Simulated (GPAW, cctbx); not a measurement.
## Bonding in BaTi2Ga2 as X-rays see it

Aim: compute the bonding part of the density of BaTi2Ga2, find which reflections carry it, and see how it biases an ordinary refinement.

The start was made by putting kin elements into a known structure type; the compound need not exist, or be stable, in this form. All numbers below are calculated.

## Step 1: Find the equilibrium geometry

The density hangs on the geometry, so cell and atoms are relaxed first, with the symmetry held. The cutoff is set higher than for the density because stress converges slowly with plane waves.

Settings: GPAW 26.7.0, PBE, 570 eV, 5×5×5 k-points, Fermi–Dirac width 0.1 eV, BFGS to 0.03 eV/Å.

```text
cell
1.0
     0.000000000   -4.233000000    0.000000000
     4.233000000    0.000000000    0.000000000
    -2.116500000    2.116500000    5.437000000
Ba Ga Ti
1 2 2
Direct
0.000000000 0.000000000 0.000000000
0.250000000 0.750000000 0.500000000
0.750000000 0.250000000 0.500000000
0.629900000 0.629900000 0.259800000
0.370100000 0.370100000 0.740200000
```

```console
$ OMP_NUM_THREADS=1 mpirun -n 4 gpaw python run.py > gpaw.log
```

```text
BFGS:    0      -19.445052        2.069648
BFGS:    1      -19.632557        1.829528
BFGS:    2      -20.243728        0.816533
BFGS:    3      -20.393428        0.515031
...
BFGS:   15      -20.710990        0.116098
BFGS:   16      -20.713528        0.054894
BFGS:   17      -20.713375        0.002082
cell  4.8376 4.8376 6.4009  112.20 112.20 90.00
volume 126.612 A^3, largest force 0.001 eV/A, largest stress 0.01 GPa
```

The cell moved far, while the k-mesh and basis were chosen for the start, so the final shape may be somewhat biased.

After 17 steps the volume has changed by +30.0 % and the energy by -1.268 eV; the largest stress left is 0.01 GPa. It took 6.2 min on 4 cores of Arm Neoverse V1 (shared host), peak memory 1.4 GiB.

Relaxed structure: I4/mmm (no. 139), a = 4.8376 Å, b = 4.8376 Å, c = 10.8205 Å, α = 90.00°, β = 90.00°, γ = 90.00°.

```csv
atom,mult.,x,y,z
Ba1,2,0,0,0
Ga1,4,1/2,0,1/4
Ti1,4,1/2,1/2,0.1602
```

## Step 2: Density and charge transfer

X-rays see the whole electron density, so the PAW density is rebuilt with its core regions. Subtracting spherical free atoms from the same code cancels the cores and leaves the deformation density Δρ, the part due to bonding.

Settings: PBE, 450 eV, 5×5×5 k-points, Fermi–Dirac width 0.1 eV; primitive cell of 5 atoms.

```console
$ OMP_NUM_THREADS=1 mpirun -n 4 gpaw python run.py > gpaw.log
```

```text
|iter:   1|       0s |  -21.087280 | -0.22 |       |
|iter:   2|       1s |  -20.977810 | -1.64 | -1.18 |
|iter:   3|       2s |  -20.799182 | -0.66 | -1.23 |
...
|iter:  10|       8s |  -20.591921c| -6.66 | -4.32c|
|iter:  11|       9s |  -20.591915c| -7.28 | -4.83c|
|iter:  12|      10s |  -20.591917c| -7.85c| -5.21c|
```

```text
gpts.py:43: UserWarning: Initial realspace grid (24,24,32) inconsistent with symmetries.
gpts.py:43: UserWarning: Initial realspace grid (24,24,32) inconsistent with symmetries.
gpts.py:43: UserWarning: Initial realspace grid (24,24,32) inconsistent with symmetries.
gpts.py:43: UserWarning: Initial realspace grid (24,24,32) inconsistent with symmetries.
gpts.py:70: UserWarning: Using symmetrized grid: (32,32,32).
gpts.py:70: UserWarning: Using symmetrized grid: (32,32,32).
gpts.py:70: UserWarning: Using symmetrized grid: (32,32,32).
gpts.py:70: UserWarning: Using symmetrized grid: (32,32,32).
grid (64, 64, 64)  electrons 162.000  moved by bonding 1.002 e
deformation density beyond 0.5 A of the nuclei: max 0.301, min -0.215 e/A^3
atom        x       y       z   Voronoi charge  moment
Ba1    0.0000  0.0000  0.0000      0.164       0.00
Ga2    0.7500  0.2500  0.5000     -0.150       0.00
Ga3    0.2500  0.7500  0.5000     -0.150       0.00
Ti4    0.6602  0.6602  0.3204      0.067       0.00
Ti5    0.3398  0.3398  0.6796      0.067       0.00
mean inner potential of superposed free atoms 18.126 V
total magnetic moment 0.000 muB
```

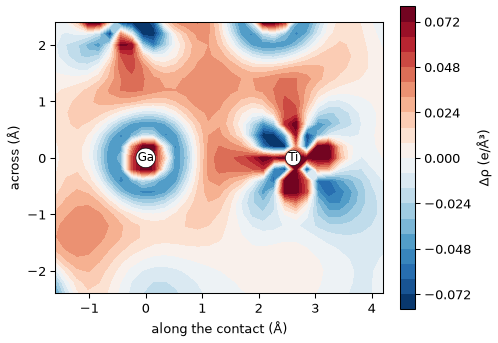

Deformation density in a plane through the shortest contact of the Ga atom at the origin; red gains electrons, blue loses them.

Ga gains most (-0.15 e) and Ba loses most (+0.16 e), as electronegativity suggests. Along the shortest contact from the Ga atom at the map's origin, Ga–Ti at 2.61 Å, Δρ is +0.04 e/Å³ at the midpoint and highest, +0.08, 2.04 Å from Ga (points within 0.5 Å of a nucleus left out): little piles up between the atoms. Point values carry grid noise of about 0.01 e/Å³. The run needed 12 iterations, 17 s.

## Step 3: Structure factors

The Fourier components of Δρ, added to those of the free atoms, give the static X-ray structure factors; the Mott–Bethe relation turns them into the Fourier components V of the potential that fast electrons feel.

```text
static structure factors of the conventional cell: F in electrons, V (Mott-Bethe) in volts
   h  k  l      d  |F| table  |F| free   |F| DFT   change   |V| free  |V| DFT  change %
   0  0  2  5.4102    46.350    46.245    46.932    0.687     1.819    1.455    -20.0
   1  0  1  4.4163    60.015    60.086    60.086   -0.001     1.715    1.716      0.0
   1  1  0  3.4207    59.588    59.460    59.391   -0.068     3.503    3.518      0.4
   1  0  3  2.8916   159.758   159.595   159.456   -0.138     6.017    6.038      0.3
   1  1  2  2.8913   167.409   167.519   167.684    0.165     4.661    4.636     -0.5
   0  0  4  2.7051   151.205   151.320   151.712    0.392     3.834    3.782     -1.4
   2  0  0  2.4188   250.441   250.114   249.581   -0.533     7.824    7.881      0.7
   2  0  2  2.2082    36.331    35.946    35.190   -0.756     1.212    1.279      5.5
   1  1  4  2.1218    48.042    47.572    47.161   -0.411     1.643    1.677      2.0
   2  1  1  2.1215    52.598    52.757    52.725   -0.032     0.993    0.995      0.3
   1  0  5  1.9754    64.255    64.371    64.007   -0.364     1.404    1.430      1.8
   2  1  3  1.8553   136.254   136.202   135.969   -0.232     3.934    3.949      0.4
   0  0  6  1.8034    44.250    44.633    45.208    0.575     1.694    1.660     -2.0
   2  0  4  1.8031   133.757   133.471   133.049   -0.422     2.754    2.779      0.9
```

The largest X-ray change is -0.76 e on 202, 2.1 % of |F|. For electrons V goes as (Z − F)/g², so a change of F counts against Z − F, which is small at low angle and wherever the atoms' terms cancel: |V| of 002 moves by -20.0 % (1.82 to 1.46 V) against +1.5 % in |F|. The last three rows still change by up to 0.57 e; the table stops while the angles are still low. The tabulated Hartree–Fock atoms differ from the free DFT atoms by up to 0.47 e, so the choice of reference atom matters too.

## Step 4: Which functional?

The same geometry is run with other functionals, to see whether the bonding signal is larger than the spread between approximations. Free atoms are LDA for LDA and PBE otherwise. Any other changed setting is in the row's label.

```
   run  ΔF 202 (e)  ΔF 002 (e)  ΔF 200 (e)  q(Ga) (e)  moved (e)  time
   PBE      -0.756      +0.687      -0.533     -0.150      1.002  17 s
   LDA      -0.698      +0.703      -0.493     -0.145      0.955  16 s
revPBE      -0.777      +0.681      -0.529     -0.153      1.044  17 s
```

At the base's settings ΔF(202) spans -0.777 to -0.698 e, a spread of 10 % of the PBE value; over the three listed reflections the spread is at most 10 %, so sign and size hold across the functionals. Times are from shared hosts.

## Step 5: What a spherical-atom refinement makes of it

Routine crystallography fits spherical atoms. To see the bias, intensities are simulated from tabulated atoms plus the DFT change ΔF, so that bonding alone can misfit (5808 reflections of the full sphere, merged to the counts below, to 0.45 Å, 1.5 % proportional noise plus counting noise, assumed isotropic U as listed, Δρ smeared by the mean U) and refined with cctbx over different ranges.

| range | data | R1 | GooF | U Ba1 (true 0.0031) | U Ga1 (true 0.0038) | U Ti1 (true 0.0043) | largest shift (Å) | Δρ max, min (e/Å³) |
| --- | --- | --- | --- | --- | --- | --- | --- | --- |
| all data | 469 | 0.0037 | 0.95 | 0.0031 | 0.0038 | 0.0043 | 0.0000 | 0.29, -0.58 |
| low resolution, d > 0.84 | 86 | 0.0031 | 0.96 | 0.0031 | 0.0037 | 0.0043 | 0.0001 | 0.11, -0.12 |
| high order, d < 0.75 | 348 | 0.0040 | 0.93 | 0.0031 | 0.0038 | 0.0043 | 0.0000 | 0.23, -0.39 |
| occupancies free, d > 0.7 | 141 | 0.0033 | 0.96 | 0.0031 | 0.0037 | 0.0043 | 0.0001 | 0.14, -0.21 |

With all data GooF is 0.95, so at this noise the bonding hardly shows; the top residual peak lies 0.57 Å from Ti and 2.10 Å from Ga. No U is off by more than 3 s.u. at low resolution. With Ba1 held at 1 and the scale free, the other occupancies refine to Ga1 0.999(0.001) and Ti1 1.000(0.002), within three s.u. of full.

## Step 6: Answer

Bonding moves 1.00 e in the primitive cell of BaTi2Ga2 and changes the structure factors of the conventional cell in the table above by at most 0.76 e (202, 2.1 %). The shortest bond, Ga–Ti, has Δρ = +0.04 e/Å³ at its midpoint. At the base's settings ΔF(202) spans -0.777 to -0.698 e, a spread of 10 % of the PBE value; over the three listed reflections the spread is at most 10 %, so sign and size hold across the functionals. With all data GooF is 0.95, so at this noise the bonding hardly shows. Limits: static density, frozen cores, no spin–orbit coupling.

[Outputs are excerpts: Python notices, other lines and further rows are left out; steps that failed or that the build refused (PBEsol, TPSS) are not shown.]

[Logs are printed without paths, hosts, clocks, repeated set-up lines and the standing remarks that a program may print on its own settings, such as how far it seeks lower states.]
